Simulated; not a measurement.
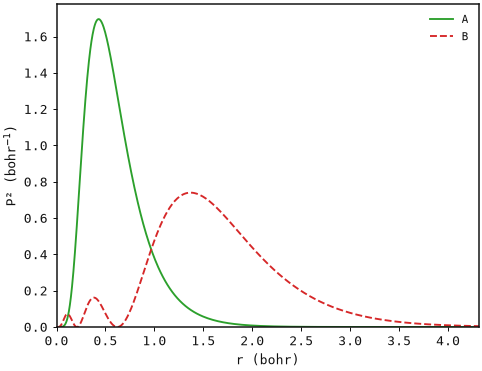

W²⁺ (Z = 74, 72 electrons); electrons: [Kr] 4d10 4f14 5s2 5p4 5d4 6p2 (5p1/2: 2, 5p3/2: 2, 5d3/2: 4, 6p1/2: 2). The calculation used the in-house radial solver at this level: Dirac Kohn-Sham, LDA (Slater exchange, Perdew-Wang correlation), spin-unpolarised, spherical densities, point nucleus.

The plot shows the radial probability densities P² (large components) of 4f7/2 and 5d3/2.

### Which curve belongs to which orbital?

A is 4f7/2; B is 5d3/2. 4f7/2: outer maximum at 0.430 bohr, ⟨r⟩ = 0.606 bohr, 0 nodes, eigenvalue −62.0 eV; 5d3/2: outer maximum at 1.37 bohr, ⟨r⟩ = 1.66 bohr, 2 nodes, eigenvalue −28.8 eV.

The run behind this took 0.27 s of wall time on one thread of Arm Neoverse N1. The host was shared with other jobs, which can slow a run.
